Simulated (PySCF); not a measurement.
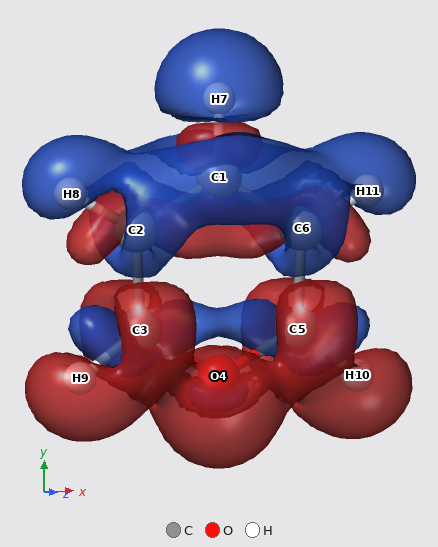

C₅H₅O, charge +1, SMILES `c1cc[o+]cc1`. Change of the electron density in a uniform field of 0.26 V/Å, surfaces at ±0.0015 e/Å³ (red: gain, blue: loss).

Computed with PySCF, B3LYP/6-31+G*, geometry: GFN2-xTB. No frequency check shows the geometry to be a minimum. The basis has diffuse s and p functions alone, which still leaves polarisabilities too small, most of all across bonds.

### Along which Cartesian direction does the field point?

Along +y: electrons gather on the −y side, against the field.

### What dipole is induced, and what polarisability does it imply?

The induced dipole is 0.74 D (along the field); α along this axis, from the fields in both directions, is 58 bohr³ (8.6 Å³).

### Which atoms gain and lose the most charge?

Electrons gather most on O4 (Hirshfeld charge changes by −0.013 e) and leave C1 most (+0.013 e); 0.067 electrons are displaced in all.

The PySCF run behind this (11 atoms in its input) took 34 s on one thread of Arm Neoverse V1. The host was shared with other jobs.
